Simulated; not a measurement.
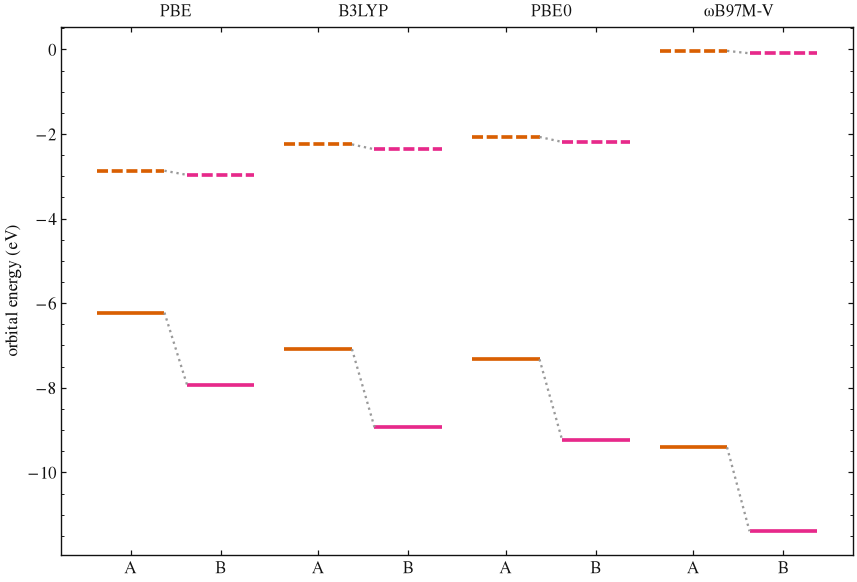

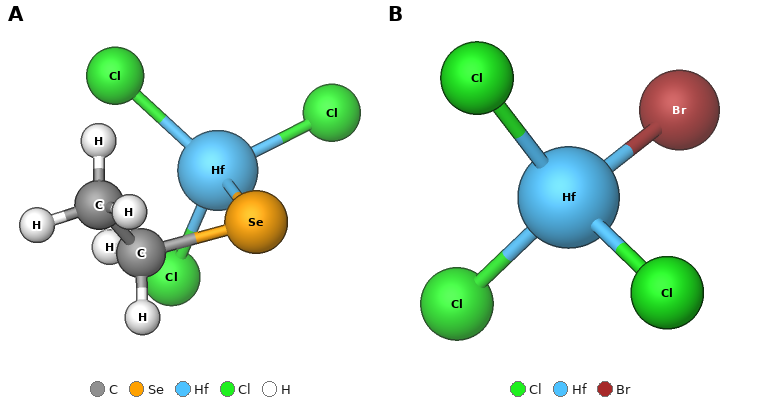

One change: A, C₂H₅Cl₃HfSe (SMILES CC[Se][Hf]([Cl])([Cl])[Cl]), becomes B, HfBrCl₃ (SMILES [Cl][Hf]([Cl])([Cl])[Br]). C₂H₅Se (bound through Se) on Hf is replaced by Br. HOMO (solid) and LUMO (dashed) computed in def2-TZVPP at PBE0-D4/def2-TZVP geometries, both minima by their frequencies, gas phase.

### What does the change do to HOMO and LUMO?

PBE: the HOMO falls by 1.70 eV, the LUMO falls by 0.10 eV, and the separation goes from 3.35 to 4.96 eV. B3LYP: the HOMO falls by 1.85 eV, the LUMO falls by 0.12 eV, and the separation goes from 4.84 to 6.57 eV. PBE0: the HOMO falls by 1.90 eV, the LUMO falls by 0.12 eV, and the separation goes from 5.26 to 7.04 eV. ωB97M-V: the HOMO falls by 1.99 eV, the LUMO falls by 0.06 eV, and the separation goes from 9.37 to 11.30 eV.

### Do the functionals agree on the effect?

They agree on the direction for both levels; the HOMO shift lies between −1.99 and −1.70 eV and the LUMO shift between −0.12 and −0.06 eV, while the separations themselves differ by up to 6.3 eV between functionals.

Caveats: core potentials past krypton; spin-orbit coupling is left out, and with Hf it can shift these values; one conformer of each flexible molecule.
